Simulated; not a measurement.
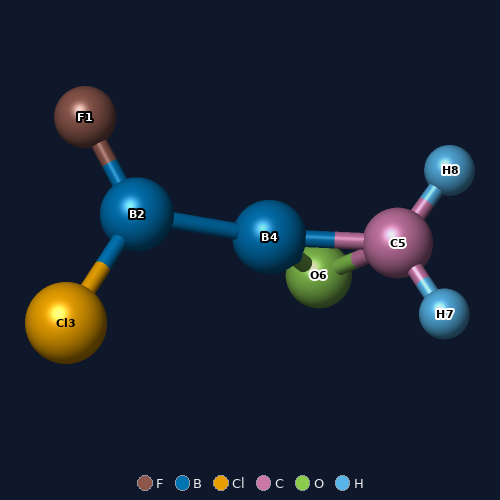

The system is CH₂B₂ClFO, SMILES FB(Cl)B1CO1; the picture shows the reference structure. The first coordinate is: bond length C5–H8; the second: angle H8–C5–B4. Nothing is relaxed (all other coordinates rigid). Grid: 13 × 13 points. Energies: eV, counted from the lowest grid point. The reference is spin-restricted, which grows unreliable where a bond is stretched far. The calculation used RHF/def2-SVP.

Its coordinates:

```xyz
8

F    -1.2105    2.2986    0.3190
B    -0.4771    1.3447    0.8287
Cl    0.2229    1.6202    2.4234
B    -0.1602   -0.1079   -0.0104
C     0.5586   -1.0918   -0.9175
O    -0.6403   -1.3272   -0.1290
H     1.4144   -1.6678   -0.5825
H     0.3844   -1.1258   -1.9875
```

Range: bond length C5–H8 from 0.889 to 1.627 Å; angle H8–C5–B4 from 77.2 to 167.2°.

Q: Predict the map.

A: The lowest grid point is at bond length C5–H8 = 1.074 Å, angle H8–C5–B4 = 122.2°. No other kind of well shows on this grid. The highest grid point, bond length C5–H8 = 1.627 Å, angle H8–C5–B4 = 77.2°, lies 4.00 eV above the lowest. Round the minimum the two coordinates are nearly uncoupled.

| angle H8–C5–B4 ↓, bond length C5–H8 → | 0.889 | 0.951 | 1.012 | 1.074 | 1.135 | 1.197 | 1.258 | 1.320 | 1.381 | 1.443 | 1.504 | 1.566 | 1.627 |
| --- | --- | --- | --- | --- | --- | --- | --- | --- | --- | --- | --- | --- | --- |
| 167.2 | 3.06 | 2.40 | 2.05 | 1.90 | 1.91 | 2.02 | 2.20 | 2.43 | 2.68 | 2.96 | 3.24 | 3.52 | 3.80 |
| 159.7 | 2.47 | 1.82 | 1.47 | 1.33 | 1.34 | 1.46 | 1.65 | 1.89 | 2.16 | 2.45 | 2.74 | 3.04 | 3.33 |
| 152.2 | 1.98 | 1.33 | 0.99 | 0.86 | 0.88 | 1.00 | 1.20 | 1.45 | 1.73 | 2.03 | 2.34 | 2.65 | 2.96 |
| 144.7 | 1.59 | 0.95 | 0.61 | 0.48 | 0.51 | 0.65 | 0.85 | 1.11 | 1.40 | 1.71 | 2.03 | 2.35 | 2.67 |
| 137.2 | 1.31 | 0.67 | 0.34 | 0.22 | 0.25 | 0.39 | 0.60 | 0.87 | 1.17 | 1.49 | 1.81 | 2.15 | 2.47 |
| 129.7 | 1.13 | 0.50 | 0.17 | 0.05 | 0.09 | 0.24 | 0.46 | 0.73 | 1.03 | 1.36 | 1.69 | 2.03 | 2.36 |
| 122.2 | 1.07 | 0.44 | 0.11 | 0.00 | 0.04 | 0.19 | 0.41 | 0.69 | 0.99 | 1.32 | 1.65 | 2.00 | 2.33 |
| 114.7 | 1.12 | 0.49 | 0.17 | 0.05 | 0.10 | 0.25 | 0.47 | 0.75 | 1.05 | 1.38 | 1.71 | 2.05 | 2.39 |
| 107.2 | 1.28 | 0.65 | 0.33 | 0.22 | 0.26 | 0.41 | 0.64 | 0.91 | 1.21 | 1.54 | 1.87 | 2.20 | 2.53 |
| 99.7 | 1.56 | 0.93 | 0.61 | 0.50 | 0.54 | 0.69 | 0.91 | 1.18 | 1.47 | 1.79 | 2.11 | 2.44 | 2.76 |
| 92.2 | 1.96 | 1.33 | 1.01 | 0.90 | 0.93 | 1.08 | 1.29 | 1.55 | 1.84 | 2.15 | 2.46 | 2.78 | 3.09 |
| 84.7 | 2.49 | 1.86 | 1.53 | 1.42 | 1.45 | 1.58 | 1.78 | 2.03 | 2.31 | 2.60 | 2.90 | 3.20 | 3.50 |
| 77.2 | 3.14 | 2.51 | 2.18 | 2.06 | 2.08 | 2.20 | 2.39 | 2.63 | 2.89 | 3.16 | 3.44 | 3.72 | 4.00 |

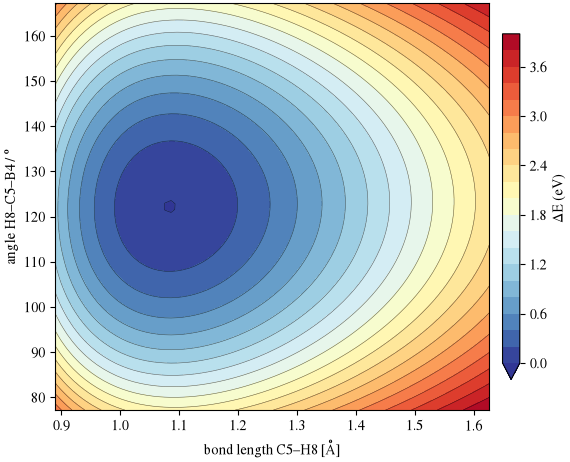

In the figure: filled contours. Between grid points the surface is interpolated.

Each point was launched as `dft run input.yaml --threads 1 --pin off --max-ram 2560MiB --backend cpu --events-out ev --progress --plain --runs-dir out`. The whole map (169 points run) took 5.5 min on 1 thread of Arm Neoverse V2 (shared host).
